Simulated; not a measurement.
C2H6MgSn

Input file:

```
crystal:
  periodic: [false, false, false]
  atoms:
    - {symbol: C, position_ang: [-1.348433, -0.306274, 0.226236]}
    - {symbol: C, position_ang: [-1.799734, -1.755714, 0.056059]}
    - {symbol: Mg, position_ang: [1.381748, -2.062481, 1.851738]}
    - {symbol: Sn, position_ang: [-0.255107, -3.397016, -0.116744]}
    - {symbol: H, position_ang: [-0.865084, -0.146013, 1.208001]}
    - {symbol: H, position_ang: [-0.614706, -0.017083, -0.543280]}
    - {symbol: H, position_ang: [-2.189416, 0.410102, 0.169017]}
    - {symbol: H, position_ang: [-2.503739, -2.050894, 0.852237]}
    - {symbol: H, position_ang: [-2.356905, -1.866371, -0.894502]}
    - {symbol: H, position_ang: [0.929693, -2.273960, -0.925250]}
basis:
  gaussian: {orbitals: def2-TZVPD}
hamiltonian: {xc: pbe0}
output: {forces: true, orbitals: {seedname: orbitals}}
```

Command:

```sh
dft run input.yaml --threads 2 --pin off --max-ram 4350MiB --events-out events.jsonl --progress --plain --runs-dir runs
```

Geometry: B3LYP-D3(BJ)/def2-SVP; core potentials replace the inner electrons of Sn.

The calculation used isolated molecule in a Gaussian basis; Kohn-Sham density functional theory, functional PBE0.

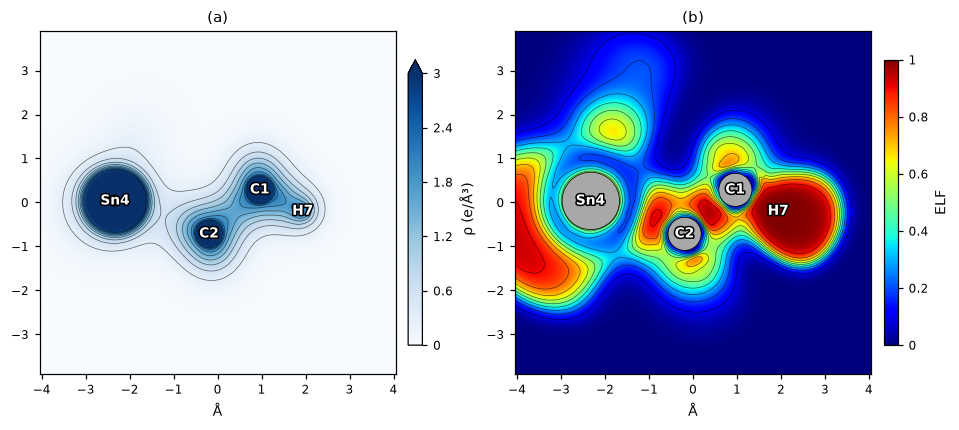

Figure 1. (a) electron density; (b) electron localisation function on the plane of atoms C1, C2 and Sn4. Grey discs cover the atomic cores in the ELF map.

> What does the map show?

- Atoms in the plane: C, Sn and H.
- C–C (1.53 Å): the density is about 1.6 e/Å³ at the midpoint; the ELF peaks at about 0.95 between the atoms; a shared electron pair.
- C–Sn (2.26 Å): the density is about 0.58 e/Å³ at the midpoint; the ELF peaks at about 0.90 in the valence shell of C, 0.8 Å from its nucleus, and drops to about 0.20 between the two atoms.
- C–H (1.11 Å): ρ at the midpoint is about 1.9 e/Å³; the ELF climbs to about 1 towards the hydrogen, as it does in any bond to H; an ordinary covalent bond to hydrogen.

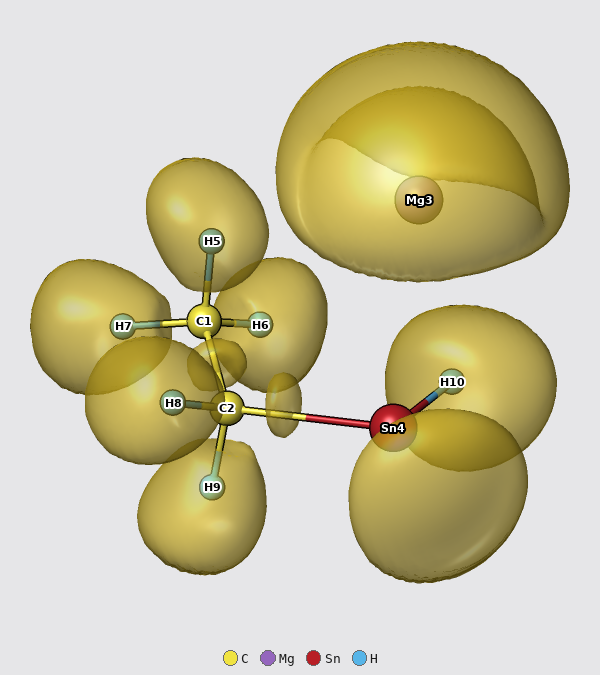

Figure 2. Isosurface of the ELF at 0.85 (yellow), seen at a tilt. Core shells and regions of very low density are left out.

> Where are the electrons localised?

The surface consists of one region between bonded C–C atoms (shared pairs), six regions around hydrogen nuclei, one lobe of the valence shell of C pointing towards Sn (polar bonds), one lobe on Sn, pointing away from the bonds (lone pairs) and one region wrapped around Mg (its valence shell). Along the contacts the grid gives the following. Mg3···H10 (2.82 Å): the ELF climbs to about 1 towards the hydrogen.

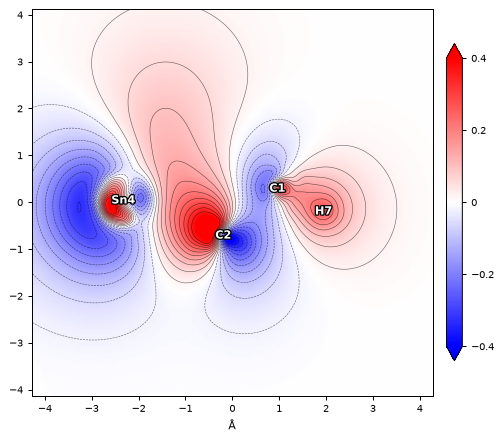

Figure 3. One frontier orbital on the plane of atoms C1, C2 and Sn4 (values in Å⁻³ᐟ²; the overall sign is arbitrary).

> Which orbital is it: HOMO or LUMO?

The HOMO, at −5.67 eV. Its weight (Hirshfeld) is mainly on Sn4 (about 55 %), Mg3 (about 20 %) and C2 (about 15 %).

Timing: the run behind this (10 atoms in its input) took 11 s of wall time on 2 threads of Intel Xeon at 2.7 GHz. The host was shared with other jobs. The program was a development build.
